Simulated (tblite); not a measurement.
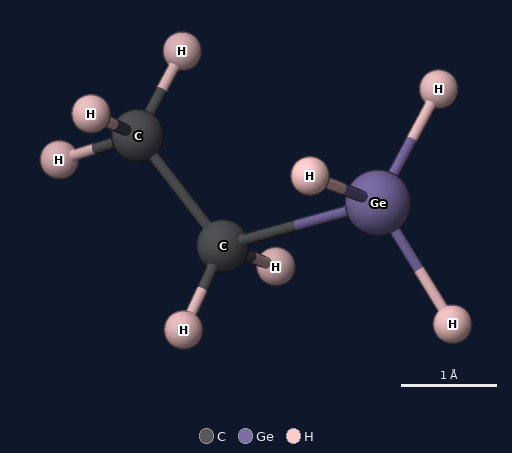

The input geometry (ball-and-stick view, seen at a tilt). Sticks mark near contacts. Bond lengths as drawn: C–C 1.47 Å, C–Ge 2.17 Å, C–H 1.09 to 1.11 Å and Ge–H 1.50 Å.

Frequency calculation of C2H8Ge (charge +1)

C2H8Ge, charge +1, multiplicity 2, computed with GFN2-xTB harmonic vibrations, gas phase (tblite 0.8.0).

Input
```
{"job": {"kind": "ir", "xc": "GFN2-xTB", "basis": "xTB"}, "charge": 1, "multiplicity": 2}
C     -1.246323     0.635755    -0.164722
C     -0.480736    -0.616904    -0.142330
Ge     1.609331    -0.159796     0.246519
H     -1.253467     1.156545     0.795445
H     -0.959795     1.304718    -0.979424
H     -2.302885     0.376813    -0.360612
H     -0.691157    -1.283422     0.694253
H     -0.391156    -1.132000    -1.099199
H      1.971587     0.727610    -0.909261
H      1.552423     0.530263     1.578827
H      2.212371    -1.534546     0.239304
```

The first line tells a small driver script what to run in tblite; the rest is the geometry in Å.

Run on 1 CPU thread, shared host.

Run as:
```bash
OMP_NUM_THREADS=1 python <driver script> task.json out
```

Output
```
mode    cm-1     km/mol
  1     121.9      0.91
  2     163.8      0.29
  3     186.9      7.04
  4     348.1     17.36
  5     361.5      4.14
  6     362.8     23.00
  7     569.2      3.83
  8     676.6    128.09
  9     756.7    133.84
 10     770.6    157.37
 11     825.9     39.44
 12     836.9     21.93
 13    1072.9     20.37
 14    1126.1      9.75
 15    1162.2      2.04
 16    1295.1    188.04
 17    1298.9     62.68
 18    1358.4     27.68
 19    1420.2     11.92
 20    1932.6      9.76
 21    2044.2    162.18
 22    2046.9    199.67
 23    2817.0     92.19
 24    2939.8     17.83
 25    2969.5      0.06
 26    2977.4     21.06
 27    2993.7      0.07
ZPE 211.953  H(298)-E 231.539  G(298)-E 132.796 kJ/mol  S 331.19 J/(mol K)
```

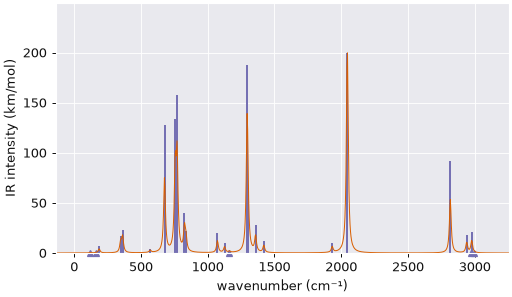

Harmonic infrared spectrum, unscaled: sticks (degenerate modes added up, dark ones marked on the axis) with a Lorentzian envelope of 16 cm⁻¹ full width, scaled to the tallest stick. 27 modes from 122 to 2994 cm⁻¹, none imaginary. The strongest line is at 2047 cm⁻¹ (200 km/mol).

Summary

| quantity | value |
| --- | --- |
| outcome | converged |
| total energy | −265.6006 eV |
| zero-point energy | 50.6580 kcal/mol |
| peak memory | 0.4 GiB |

Run time: the GFN2-xTB harmonic vibrations run behind this (11 atoms in its input) needed 0.21 s (wall time) on one thread of Arm Neoverse V1. The machine was shared, so the time is rough.
